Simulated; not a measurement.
# AlFe: which structure is lowest

Aim: relax 2 candidate structures of AlFe by the same steps and rank them by energy.

Computed with an electronic-structure code (DFT PBE, scalar-relativistic, plane waves, PAW, unless a step's input says otherwise).

### Step 1. The system as given

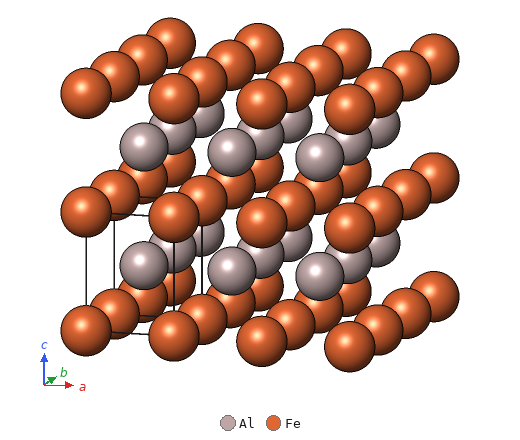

Start, viewed slightly off an axis; aluminium light grey, iron orange. 3×3×2 cells are drawn. Atoms on the faces are drawn again on the opposite ones.

Structure file:

```xyz
2
Lattice="2.6802 0.0000 0.0000 0.0000 2.6802 0.0000 0.0000 0.0000 3.5130" Properties=species:S:1:pos:R:3 pbc="T T T"
Al    1.3401    1.3401    1.7565
Fe    0.0000    0.0000    0.0000
```

This is candidate A: CuAu (L1_0) type (P4/mmm, No. 123).

### Step 2. A first look at the start (candidate A)

Contents of input.yaml:

```yaml
crystal:
  lattice:
    - [2.6802072392, 0.0, 0.0]
    - [0.0, 2.6802072392, 0.0]
    - [0.0, 0.0, 3.5129859171]
  atoms:
    - { symbol: Al, position: [0.5, 0.5, 0.5] }
    - { symbol: Fe, position: [0.0, 0.0, 0.0], spin: 4.0 }
basis:
  ecutwfc: 420
kpoints:
  mp_grid: { grid: [6, 6, 6] }
hamiltonian:
  xc: pbe
scf:
  occupations: { method: gaussian, width: 0.1 }
  lower_state_search: "off"
output:
  forces: true
  stress: true
  eigenvalues: true
  populations: true
magnetization:
  spin_polarized: true
```

Launch:

```
> dft run input.yaml --threads 1 --pin off --max-ram 2560MiB --backend cpu --events-out ev --progress --plain --runs-dir out
```

The log of the run:

```text
Warning: RAYON_NUM_THREADS=1 ignored (pool sized by the plan → 1); use --threads N
Engine: dft, x86_64-unknown-linux-gnu
Pseudopotentials: kind: paw
Pseudopotential: Al, paw, valence charge 3, recommended cutoff 420 eV (normal), Al.paw
Pseudopotential: Fe, paw, valence charge 16, recommended cutoff 420 eV (normal), Fe.paw
Functional definition: PBE
  parameter kappa = 0.804
  parameter beta = 0.06672455060314922
  exchange = pbe_x(kappa = kappa, mu = beta*pi^2/3)
  correlation = pbe_c(beta = beta)
Crystal: 2 atoms, lattice volume = 25.236 Å³
Basis set: ecut = 420 eV, 511 PW (Γ), exchange–correlation on 36×36×48 points (8 copies of the dense FFT grid, shifted against one another)
Bands: 16, of which v1, the nominal top of the filled ones, is band 10 counted from 1 (9 counted from 0)
Symmetry: 16 space group operations
Space group: P4/mmm (ITA 123), of the structure as read, at distance tolerance 2.9e-5 Å
Magnetic group: BNS 123.339 (UNI 999), of the structure as read, at distance tolerance 2.9e-5 Å
k-points: 40 of 216
Non-local potential: Al, projectors of the file, l = 0: 2, l = 1: 2, l = 2: 1
Non-local potential: Fe, projectors of the file, l = 0: 3, l = 1: 2, l = 2: 3, l = 3: 1
PAW form: soft (Blöchl's): semilocal exchange-correlation on the pseudo side does not see the compensation charge
PAW one-centre angular grid: Al, 110 points (default); XC on 64 Gauss nodes
PAW one-centre angular grid: Fe, 590 points (default); XC on 64 Gauss nodes
Initial density: superposition of atomic densities (chi_scale 0.1, normalization cell)
Starting moments: Σ|m| = 4 μB on 1 of 2 sites
Initial wavefunctions: pseudopotential atomic-orbital guess
Functional: x = pbe(κ = 0.804, μ = 0.2195149727645171), c = pbe(β = 0.06672455060314922)
iter 1 solved again at ethr=1.56e-3 eV; its pass at ethr=3.10e-3 eV (dr2=2.97e-1 eV) is discarded
SCF iter   1: F=—  HF=-5018.051111 eV  |F-HF|=—  |Δ(HF+E_count)|=         —  Δρ=9.29e-2 (↑9.29e-2 ↓9.20e-2)  dr2=2.97e-1  dr2_m=1.92e0  M=2.356 μB ∫|m|=2.687 μB  β_m=0.30  ethr=1.56e-3  ⟨swp⟩=1.0  Hψ=7555  notcnv=0
Mixer restart at iter 1: flushing history
preconditioner: auto → none  [metal: Δε(μ)=0.006 eV  Ē_g=10.279 eV  σ=0.100 eV  W_gap=0.03  n_scr=6 (ndim 8)  ℏωp=24.5 eV  f_vac=0.000  D(μ)=2.16/eV (n_scr^D=28)  sad-step TF]
spin-set hold released at iteration 1 (the charge has settled, or the pull on large starting moments outlasts its swing): the magnetisation degrees of freedom join the quasi-Newton model from the next iteration; the mixer history was flushed
SCF iter   2: F=—  HF=-5018.238673 eV  |F-HF|=—  |Δ(HF+E_count)|=   1.88e-1  Δρ=7.60e-2 (↑7.60e-2 ↓7.17e-2)  dr2=2.16e-1  dr2_m=1.22e0  M=2.245 μB ∫|m|=2.594 μB  β_m=0.55  ethr=1.56e-3  ⟨swp⟩=2.0  Hψ=1773  notcnv=0
SCF iter   3: F=—  HF=-5018.536341 eV  |F-HF|=—  |Δ(HF+E_count)|=   2.98e-1  Δρ=4.54e-2 (↑6.33e-3 ↓4.54e-2)  dr2=4.61e-1  dr2_m=1.18e-1  M=1.780 μB ∫|m|=2.095 μB  β_m=0.47  ethr=1.13e-3  ⟨swp⟩=2.8  Hψ=2637  notcnv=0  defer=26
SCF iter   4: F=—  HF=-5018.518617 eV  |F-HF|=—  |Δ(HF+E_count)|=   1.77e-2  Δρ=2.27e-2 (↑2.27e-2 ↓4.00e-3)  dr2=1.16e-1  dr2_m=2.89e-2  M=1.665 μB ∫|m|=1.998 μB  β_m=0.43  ethr=1.13e-3  ⟨swp⟩=2.6  Hψ=2485  notcnv=0  defer=117
SCF iter   5: F=—  HF=-5018.509788 eV  |F-HF|=—  |Δ(HF+E_count)|=   8.83e-3  Δρ=8.31e-3 (↑8.31e-3 ↓6.92e-3)  dr2=2.79e-3  dr2_m=1.14e-2  M=1.582 μB ∫|m|=1.888 μB  β_m=0.71  ethr=6.09e-4  ⟨swp⟩=2.1  Hψ=1841  notcnv=0  defer=117
SCF iter   6: F=—  HF=-5018.517097 eV  |F-HF|=—  |Δ(HF+E_count)|=   7.31e-3  Δρ=2.43e-3 (↑1.70e-3 ↓2.43e-3)  dr2=4.47e-4  dr2_m=7.14e-4  M=1.472 μB ∫|m|=1.717 μB  β_m=0.76  ethr=1.47e-5  ⟨swp⟩=2.0  Hψ=2090  notcnv=0  defer=116
SCF iter   7: F=—  HF=-5018.517828 eV  |F-HF|=—  |Δ(HF+E_count)|=   7.31e-4  Δρ=7.15e-4 (↑6.14e-4 ↓7.15e-4)  dr2=1.54e-5  dr2_m=9.05e-5  M=1.451 μB ∫|m|=1.673 μB  β_m=0.88  ethr=2.35e-6  ⟨swp⟩=2.2  Hψ=1999  notcnv=0  defer=112
SCF iter   8: F=—  HF=-5018.517889 eV  |F-HF|=—  |Δ(HF+E_count)|=   6.12e-5  Δρ=2.42e-4 (↑2.42e-4 ↓2.15e-4)  dr2=3.03e-6  dr2_m=8.97e-6  M=1.458 μB ∫|m|=1.681 μB  β_m=0.83  ethr=8.12e-8  ⟨swp⟩=2.0  Hψ=1968  notcnv=0  defer=112
SCF iter   9: F=—  HF=-5018.517892 eV  |F-HF|=—  |Δ(HF+E_count)|=   2.73e-6  Δρ=1.34e-4 (↑1.24e-4 ↓1.34e-4)  dr2=3.34e-7  dr2_m=3.41e-6  M=1.458 μB ∫|m|=1.679 μB  β_m=0.92  ethr=1.59e-8  ⟨swp⟩=2.4  Hψ=1797  notcnv=0  defer=112
SCF iter  10: F=—  HF=-5018.517894 eV  |F-HF|=—  |Δ(HF+E_count)|=   2.02e-6  Δρ=4.20e-5 (↑2.38e-5 ↓4.20e-5)  dr2=2.20e-7  dr2_m=1.96e-7  M=1.456 μB ∫|m|=1.677 μB  β_m=0.93  ethr=5.26e-10  ⟨swp⟩=8.3  Hψ=5955  notcnv=0
iter 11 did not close the SCF: its close was put off for a magnetic moment that had not settled (scf_convergence_deferred on its scf_iter line)
SCF iter  11: F=-5018.517894 eV  HF=-5018.517894 eV  |F-HF|=1.28e-8  |Δ(HF+E_count)|=   2.07e-7  Δρ=1.46e-5 (↑7.18e-6 ↓1.46e-5)  dr2=1.23e-8  dr2_m=2.53e-8  M=1.456 μB ∫|m|=1.677 μB  β_m=0.97  ethr=5.26e-10  ⟨swp⟩=3.5  Hψ=4831  notcnv=0
SCF iter  12: F=-5018.517894 eV  HF=-5018.517894 eV  |F-HF|=1.52e-9  |Δ(HF+E_count)|=   4.35e-8  Δρ=4.57e-6 (↑2.25e-6 ↓4.57e-6)  dr2=4.57e-9  dr2_m=2.13e-9  M=1.456 μB ∫|m|=1.677 μB  ethr=6.47e-11  ⟨swp⟩=1.3  Hψ=3602  notcnv=0
SCF 1 converged in 12 iterations: F = -5018.517894 eV  dr2 = 4.57e-9
SCF converged after 12 iterations
Magnetization: 1.4560 μB (10.2280 up, 8.7720 down)
Absolute magnetization: 1.6767 μB (∫|ρ↑−ρ↓|, with the PAW one-centre terms)
Spin contamination: 0.0379 ħ² per cell (⟨S²⟩ above its minimum at these occupations)
Per-site moments (μB) at R_I (Å): [(-0.05852382535703815, 1.0658973608879638), (1.5370084077037383, 1.0658973608879638)]
Free energy (F): -5018.517894 eV
Harris-Foulkes:  -5018.517894 eV  (|F-HF|=1.52e-9)
Internal energy: -5018.508171 eV  (E = F + TS)
E sigma→0 (E₀):  -5018.513032 eV
Entropy (-TS):   -0.009723 eV (-4.862 meV/atom)
Fermi energy:    13.611520 eV
--- Per-component energies (eV) ---
  E_band       = -265.557955
  E_kinetic    = 377.712476
  E_local      = -2869.138236  (includes V_loc(G=0)·N_el)
  E_nonlocal   = 228.113223
  E_hartree    = 1241.634507
  E_xc         = -158.821875
  E_vxc        = -182.325490  (∫ρ·V_xc dr)
  E_paw        = -1834.002531  (= ΣΔE_a)
  E_vpaw       = -303.186375  (= ΣTr[D̂ρ^β])
  E_aug_tail   = 0.000877  (compensation charges beyond the density's cutoff)
  E_ewald      = -2004.006613
  E_smearing   = -0.009723  (= −TS)
  E_closure    = -0.000000  (closes the sum)
  Σ components = -5018.517894   (vs F -5018.517894, Δ=0.00e0)
--- Forces (eV/Å), atoms counted from 1 ---
  atom   1  Al     0.00000000     0.00000000     0.00000000
  atom   2  Fe    -0.00000000     0.00000000     0.00000000
  max |Σ_I F_I| component: 3.94e-31 eV/Å
--- Stress (GPa, compression-positive) ---
       -0.636467       0.000000       0.000000
        0.000000      -0.636467       0.000000
        0.000000       0.000000      -5.826407
  P = ⅓ Tr σ = -2.3664 GPa (-23.664 kbar)
--- Band table (eV; the first three rows and the last of 80) ---
  k-point 0 ↑: bands = ["-74.0853", "-40.1597", "-40.1597", "-40.0162", "2.9366", "10.0484", "10.6299", "12.4049", "12.4486", "12.4486", "14.0241", "19.0939", "22.3839", "22.3839", "22.8650", "29.2907"]
  k-point 1 ↑: bands = ["-74.0852", "-40.1596", "-40.1596", "-40.0176", "3.2805", "9.6190", "10.6706", "12.3872", "12.3872", "12.4083", "12.9269", "21.0304", "22.7015", "22.8126", "22.8126", "29.5029"]
  k-point 2 ↑: bands = ["-74.0851", "-40.1595", "-40.1595", "-40.0206", "4.2658", "8.0959", "10.7541", "12.0919", "12.2695", "12.2695", "12.4152", "22.3740", "24.0132", "24.0132", "24.2821", "28.2270"]
  k-point 39 ↓: bands = ["-72.3306", "-38.5226", "-38.5226", "-38.4143", "10.4376", "10.4376", "10.5655", "14.2087", "14.7057", "15.7733", "16.6472", "16.6472", "17.0802", "18.1103", "18.1103", "21.0440"]
--- Löwdin populations: 2 sites ---
  site symbol       q [e]    m [muB]
     0     Al      3.2448    -0.1094
     1     Fe     15.5958     1.5789
  spilling = 0.008388 (of n_electrons = 19.000000)
```

Wall time 1.6 s (1 thread of Intel Xeon 6975P-C (Granite Rapids), shared host); peak memory 0.31 GiB.

By site:

| atom | moment in the atom's sphere (μB) | Löwdin electrons |
| --- | --- | --- |
| Al1 | -0.06 | 3.24 |
| Fe2 | 1.54 | 15.60 |

The Löwdin counts miss 0.16 of the 19 electrons, which the atomic orbitals do not span, so they are no charges.

The probe gives pressure -2.4 GPa, largest force 0.00 eV/Å, gap on this mesh none (metal). The gap decides the next run's mesh: 20×20×16 points.

[end of part 1 of 4]
